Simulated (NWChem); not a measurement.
## Run report: ZnF2, single-point calculation

The run: single-point calculation of ZnF2, SMILES [F][Zn][F]. Method and program: SVWN5/cc-pVDZ, RKS (NWChem 7.3.0).

The run did not end well.

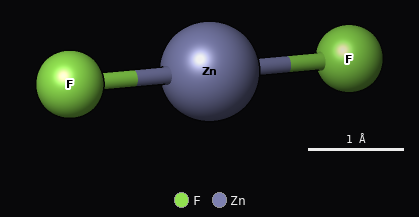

Fig. 1: The input geometry (ball-and-stick view, seen at a tilt). Sticks mark near contacts. Bond lengths as drawn: F–Zn 1.73 Å.

Input file:
```
echo
start struct
title "F2Zn energy"
memory stack 880 mb heap 220 mb global 1100 mb
geometry units angstrom noautosym nocenter noautoz
 F     -1.401270     0.744700    -0.693000
 Zn    -0.000070    -0.000200    -0.000100
 F      1.401330    -0.744500     0.693100
end
basis spherical bse
 * library cc-pVDZ
end
dft
 xc slater vwn_5
 grid fine
 convergence energy 1e-08
 iterations 100
 mulliken
 noprint "final vectors analysis"
end
task dft
```

Hardware: 1 thread of Intel Xeon (Granite Rapids), 16 GiB of memory available, shared host.

Launch command:
```bash
nwchem struct.nw > struct.out
```

Output:
```
============================== echo of input deck ==============================
echo
start struct
title "F2Zn energy"
memory stack 880 mb heap 220 mb global 1100 mb
geometry units angstrom noautosym nocenter noautoz
 F     -1.401270     0.744700    -0.693000
 Zn    -0.000070    -0.000200    -0.000100
 F      1.401330    -0.744500     0.693100
end
basis spherical bse
 * library cc-pVDZ
end
dft
 xc slater vwn_5
 grid fine
 convergence energy 1e-08
 iterations 100
 mulliken
 noprint "final vectors analysis"
end
task dft
================================================================================

             Northwest Computational Chemistry Package (NWChem) 7.3.0
             --------------------------------------------------------

           Job information
           ---------------

    nwchem branch   = 7.3.0
    use scalapack   = T
    input           = struct.nw
    prefix          = struct.
    data base       = ./struct.db
    status          = startup
    nproc           =        1

           Memory information
           ------------------

    heap     =     28835840 doubles =      220.0 Mbytes
    stack    =    115343357 doubles =      880.0 Mbytes
    global   =    144179200 doubles =     1100.0 Mbytes (distinct from heap & stack)
    total    =    288358397 doubles =     2200.0 Mbytes
    verify   = yes
    hardfail = no

           Directory information
           ---------------------

  0 permanent = .
  0 scratch   = .

                                NWChem Input Module
                                -------------------

                                    F2Zn energy
                                    -----------

 Scaling coordinates for geometry "geometry" by  1.889725989
 (inverse scale =  0.529177249)

                             Geometry "geometry" -> ""
                             -------------------------

 Output coordinates in angstroms (scale by  1.889725989 to convert to a.u.)

  No.       Tag          Charge          X              Y              Z
 ---- ---------------- ---------- -------------- -------------- --------------
    1 F                    9.0000    -1.40127000     0.74470000    -0.69300000
    2 Zn                  30.0000    -0.00007000    -0.00020000    -0.00010000
    3 F                    9.0000     1.40133000    -0.74450000     0.69310000

      Atomic Mass
      -----------

      F                 18.998400
      Zn                63.929100

 Effective nuclear repulsion energy (a.u.)     177.4023551260

            Nuclear Dipole moment (a.u.)
            ----------------------------
        X                 Y               Z
 ---------------- ---------------- ----------------
    -0.0029479725    -0.0079368492    -0.0039684246

            XYZ format geometry
            -------------------
     3
 geometry
 F                    -1.40127000     0.74470000    -0.69300000
 Zn                   -0.00007000    -0.00020000    -0.00010000
 F                     1.40133000    -0.74450000     0.69310000

 ==============================================================================
                                internuclear distances
 ------------------------------------------------------------------------------
       center one      |      center two      | atomic units |  angstroms
 ------------------------------------------------------------------------------
    2 Zn               |   1 F                |     3.27220  |     1.73157
    3 F                |   2 Zn               |     3.27225  |     1.73160
 ------------------------------------------------------------------------------
                         number of included internuclear distances:          2
 ==============================================================================

 ==============================================================================
                                 internuclear angles
 ------------------------------------------------------------------------------
        center 1       |       center 2       |       center 3       |  degrees
 ------------------------------------------------------------------------------
    1 F                |   2 Zn               |   3 F                |   179.98
 ------------------------------------------------------------------------------
                            number of included internuclear angles:          1
 ==============================================================================

 Summary of "ao basis" -> "" (spherical)
 ------------------------------------------------------------------------------
       Tag                 Description            Shells   Functions and Types
 ---------------- ------------------------------  ------  ---------------------
 *                          cc-pVDZ                   on all atoms

                                 NWChem DFT Module
                                 -----------------

                                    F2Zn energy

                      Basis "ao basis" -> "ao basis" (spherical)
                      -----
  [basis functions not shown]

 Summary of "ao basis" -> "ao basis" (spherical)
 ------------------------------------------------------------------------------
       Tag                 Description            Shells   Functions and Types
 ---------------- ------------------------------  ------  ---------------------
 F                          cc-pVDZ                  6       14   3s2p1d
 Zn                         cc-pVDZ                 15       43   6s5p3d1f

 Summary of "ao basis" -> "ao basis" (spherical)
 ------------------------------------------------------------------------------
       Tag                 Description            Shells   Functions and Types
 ---------------- ------------------------------  ------  ---------------------
 F                          cc-pVDZ                  6       14   3s2p1d
 Zn                         cc-pVDZ                 15       43   6s5p3d1f

  Caching 1-el integrals
  itol2e modified to match energy
  convergence criterion.
  tol_rho modified to match energy
  convergence criterion.

            General Information
            -------------------
          SCF calculation type: DFT
          Wavefunction type:  closed shell.
          No. of atoms     :     3
          No. of electrons :    48
           Alpha electrons :    24
            Beta electrons :    24
          Charge           :     0
          Spin multiplicity:     1
          Use of symmetry is: off; symmetry adaption is: off
          Maximum number of iterations: 100
          AO basis - number of functions:    71
                     number of shells:    27
          Convergence on energy requested:  1.00D-08
          Convergence on density requested:  1.00D-05
          Convergence on gradient requested:  5.00D-04

              XC Information
              --------------
                        Slater Exchange Functional  1.000 local
                      VWN V Correlation Functional  1.000 local

             Grid Information
             ----------------
          Grid used for XC integration:  fine
          Radial quadrature: Mura-Knowles
          Angular quadrature: Lebedev.
          Tag              B.-S. Rad. Rad. Pts. Rad. Cut. Ang. Pts.
          ---              ---------- --------- --------- ---------
          F                   0.50       70           8.0       590
          Zn                  1.35      140           8.0       974
          Grid pruning is: on
          Number of quadrature shells:   280
          Spatial weights used:  Erf1

          Convergence Information
          -----------------------
          Convergence aids based upon iterative change in
          total energy or number of iterations.
          Levelshifting, if invoked, occurs when the
          HOMO/LUMO gap drops below (HL_TOL):  1.00D-02
          DIIS, if invoked, will attempt to extrapolate
          using up to (NFOCK): 10 stored Fock matrices.

                    Damping( 0%)  Levelshifting(0.5)       DIIS
                  --------------- ------------------- ---------------
          dE  on:    start            ASAP                start
          dE off:    2 iters        100 iters           100 iters

      Screening Tolerance Information
      -------------------------------
          Density screening/tol_rho:  1.00D-11
          AO Gaussian exp screening on grid/accAOfunc:  18
          CD Gaussian exp screening on grid/accCDfunc:  20
          XC Gaussian exp screening on grid/accXCfunc:  20
          Schwarz screening/accCoul:  1.00D-09

      Superposition of Atomic Density Guess
      -------------------------------------

 Sum of atomic energies:       -1976.61437286

      Non-variational initial energy
      ------------------------------

 Total energy =   -1976.553115
 1-e energy   =   -3116.725115
 2-e energy   =     962.769645
 HOMO         =      -0.599703
 LUMO         =      -0.112281

   Time after variat. SCF:     41.2

     ---------------------------------------------
      Total Density - Mulliken Population Analysis
     ---------------------------------------------

    Atom       Charge   Shell Charges
 -----------   ------   -------------------------------------------------------
    1 F    9     9.75   2.00  0.92  1.04  3.55  2.24  0.00
    2 Zn  30    28.50   2.00  2.00  2.00  0.01  0.33  0.01  6.00  6.00  0.16 -0.04  0.04  9.57  0.00  0.43  0.00
    3 F    9     9.75   2.00  0.92  1.04  3.55  2.24  0.00
   Time prior to 1st pass:     41.2

 Grid_pts file          = ./struct.gridpts.0
 Record size in doubles =  12289        No. of grid_pts per rec  =   3070
 Max. records in memory =     99        Max. recs in file   = *********

           Memory utilization after 1st SCF pass:
           Heap Space remaining (MW):        0.00                 112
          Stack Space remaining (MW):      115.34           115342844

   convergence    iter        energy       DeltaE   RMS-Dens  Diis-err    time
 ---------------- ----- ----------------- --------- --------- ---------  ------
 d= 0,ls=0.0,diis     1  -1974.8610660957 -2.15D+03  3.21D-02  1.84D+00    59.9
 d= 0,ls=0.0,diis     2  -1973.8981069857  9.63D-01  2.29D-02  1.21D+01    78.5
 d= 0,ls=0.0,diis     3  -1975.0213678648 -1.12D+00  5.46D-03  2.59D-01    97.1
```

What the run reported:

```json
{"quantity": "outcome", "value": "stopped at the time limit"}
{"quantity": "basis functions", "value": "71"}
{"quantity": "wall time", "value": "1.9 min"}
{"quantity": "peak memory", "value": "0.15 GiB"}
```

The run was cut off by its time limit, so the output is incomplete.
